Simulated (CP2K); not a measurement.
# O 1s spectrum of vinylketene

The O K edge of one free molecule of vinylketene (C₄H₄O), computed by linear-response time-dependent DFT in CP2K (PBE with 45 % exact exchange, aug-cc-pVDZ basis) at a relaxed geometry; the core level is corrected by the GW2X method. Each line is drawn as a Gaussian of 0.6 eV full width. The dashed line marks the ionisation threshold.

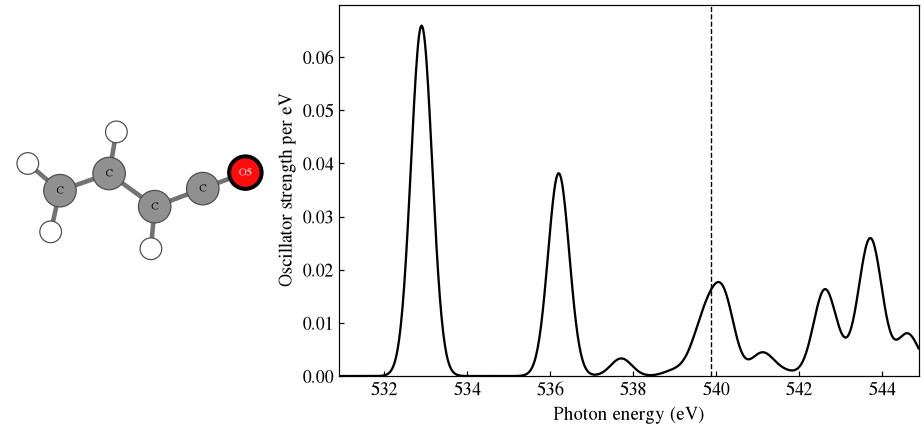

The first maximum lies at 532.9 eV, 7.0 eV below the threshold at 539.9 eV. Vibrations and relativity are left out; lines and thresholds can be off by up to about 3 eV. Past the threshold the finite basis replaces the continuum by separate lines, which shouldn't be read one by one.

Measured cost: 18 s on 2 threads of Arm Neoverse V1, shared host (CP2K, core-level spectrum, PBEh(45%), all-electron, C4H4O, 9 atoms, basis aug-cc-pVDZ).
